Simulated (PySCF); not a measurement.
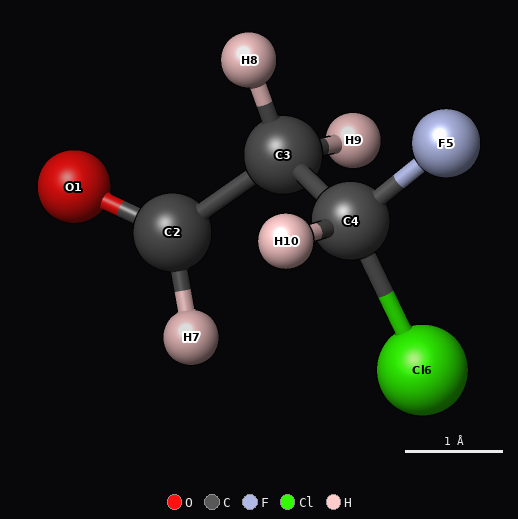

*The input geometry (ball-and-stick view, seen at a tilt; atoms are numbered from 1 in the order of the input).*

## NMR shielding calculation of C$_{3}$H$_{4}$ClFO

- system: C$_{3}$H$_{4}$ClFO
- method: GIAO B3LYP/pcSseg-1 NMR shielding, non-relativistic, IEF-PCM methanol (PySCF 2.14.0)

The geometry comes from this level: GFN2-xTB. Figures and captions count atoms from 1; the log counts them from 0 in places.

Input:
```
{"job": {"xc": "B3LYP", "basis": "pcSseg-1", "solvent": "methanol", "kind": "nmr", "pop": false}, "charge": 0, "multiplicity": 1}
O      2.449396    -0.231065    -0.502096
C      1.313556     0.128393    -0.591726
C      0.138636    -0.610048     0.001586
C     -0.940857     0.310492     0.545384
F     -1.940082    -0.430384     1.092519
Cl    -1.653338     1.315067    -0.752298
H      1.030422     1.038420    -1.150141
H      0.481098    -1.274651     0.798823
H     -0.294169    -1.228251    -0.791894
H     -0.575780     0.986682     1.327314
```

The first line tells a small driver script what to run in PySCF; the rest is the geometry in Å.

Command:
```bash
OMP_NUM_THREADS=1 python <driver script> task.json out
```

The program's output:
```
coarse grid: 9536 points
cycle   1  E = -751.7459084072  dE =  8.034e-01  |g| = 9.273e-01  |ddm| = 2.746e+00
cycle   2  E = -751.3019995191  dE =  4.439e-01  |g| = 1.796e+00  |ddm| = 1.950e+00
cycle   3  E = -751.8975336200  dE = -5.955e-01  |g| = 1.680e-01  |ddm| = 1.461e+00
cycle   4  E = -751.9023798078  dE = -4.846e-03  |g| = 7.889e-02  |ddm| = 1.505e-01
cycle   5  E = -751.9034159181  dE = -1.036e-03  |g| = 1.941e-02  |ddm| = 4.916e-02
cycle   6  E = -751.9034871038  dE = -7.119e-05  |g| = 4.646e-03  |ddm| = 1.570e-02
cycle   7  E = -751.9034907123  dE = -3.608e-06  |g| = 1.265e-03  |ddm| = 3.289e-03
final grid: 89672 points
cycle   8  E = -751.9584274248  dE = -2.001e-05  |g| = 7.347e-03  |ddm| = 1.484e-02
cycle   9  E = -751.9584061500  dE =  2.127e-05  |g| = 1.319e-02  |ddm| = 1.238e-02
cycle  10  E = -751.9584368422  dE = -3.069e-05  |g| = 1.424e-03  |ddm| = 8.308e-03
cycle  11  E = -751.9584371980  dE = -3.558e-07  |g| = 2.201e-04  |ddm| = 9.893e-04
cycle  12  E = -751.9584372037  dE = -5.779e-09  |g| = 1.038e-04  |ddm| = 1.888e-04
cycle  13  E = -751.9584372058  dE = -2.079e-09  |g| = 1.404e-05  |ddm| = 7.318e-05
cycle  14  E = -751.9584372059  dE = -3.956e-11  |g| = 4.286e-06  |ddm| = 1.308e-05
```

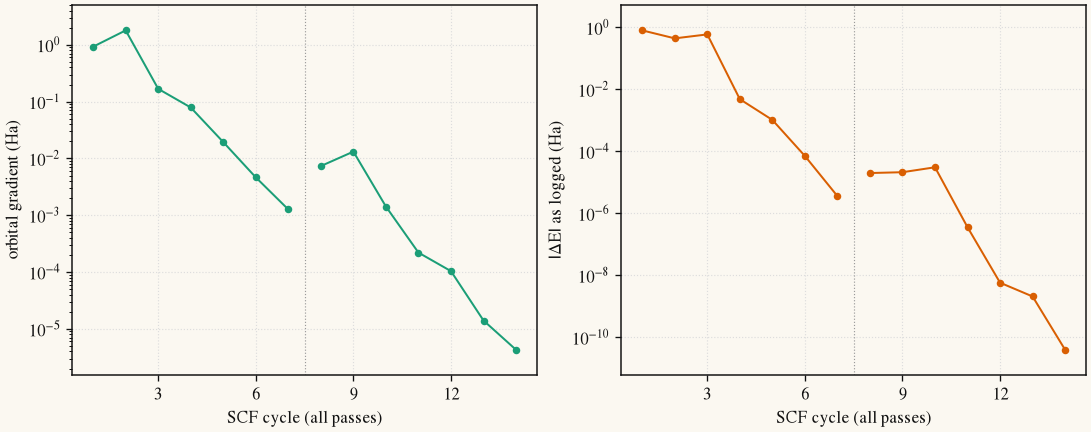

*Convergence of the self-consistent field: orbital gradient and size of the energy change against the SCF cycle. The dotted line marks the change from a coarse to the final integration grid.*

The first 7 cycles use a coarse grid, the final grid takes over at cycle 8, and the field converges after 14 cycles in all.

```
converged SCF energy = -751.9584372059

GIAO shielding tensors (ppm)
atom      isotropic    diamagn.    paramagn.     s11        s22        s33       span
  0 O     -344.888     398.510    -743.398   -972.118   -427.569    365.024   1337.141
  1 C      -28.124     248.016    -276.140   -111.194    -60.392     87.213    198.407
  2 C      124.280     250.565    -126.285    107.519    121.294    144.028     36.508
  3 C       68.345     242.466    -174.121     31.756     68.823    104.455     72.698
  4 F      319.817     472.302    -152.485    237.449    314.779    407.223    169.775
  5 Cl     684.458    1146.740    -462.282    431.509    610.384   1011.482    579.974
  6 H       21.883      28.221      -6.338     19.299     19.840     26.510      7.211
  7 H       28.679      29.810      -1.131     25.427     28.145     32.464      7.037
  8 H       28.619      28.825      -0.206     25.843     28.075     31.937      6.094
  9 H       24.928      27.993      -3.065     21.916     24.109     28.761      6.845
```

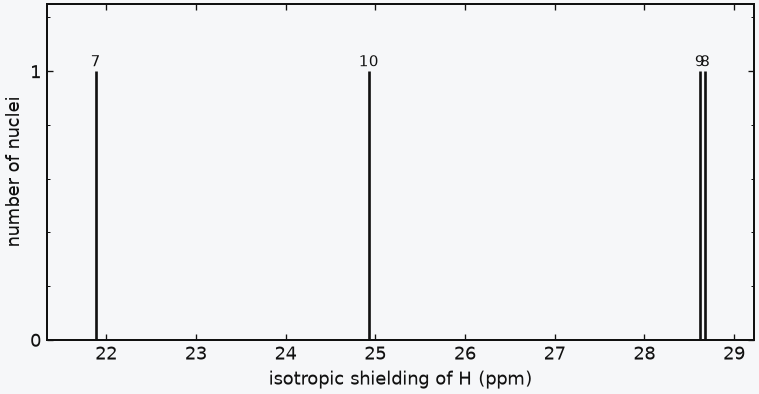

*Isotropic shieldings of the hydrogen nuclei in this fixed geometry, labelled by atom number; shielding grows to the right, so chemical shift grows to the left.*

The least shielded is H7 (21.9 ppm), the most shielded H8 (28.7 ppm).

Key numbers:

| quantity | value |
| --- | --- |
| outcome | converged |
| total energy | −751.958437 hartree |
| HOMO | −7.50 eV |
| LUMO | −1.21 eV |
| dipole moment | 0.99 D |
| isotropic shielding, O | −344.9 ppm |
| isotropic shielding, C | −28.1 to 124.3 ppm |
| isotropic shielding, F | 319.8 ppm |
| isotropic shielding, Cl | 684.5 ppm |
| isotropic shielding, H | 21.9 to 28.7 ppm |
| hardware | 1 CPU thread, shared host |
| wall time | 22 s |
| peak memory | 0.7 GiB |

Hardware: one thread of AMD EPYC. The machine was shared with other jobs.
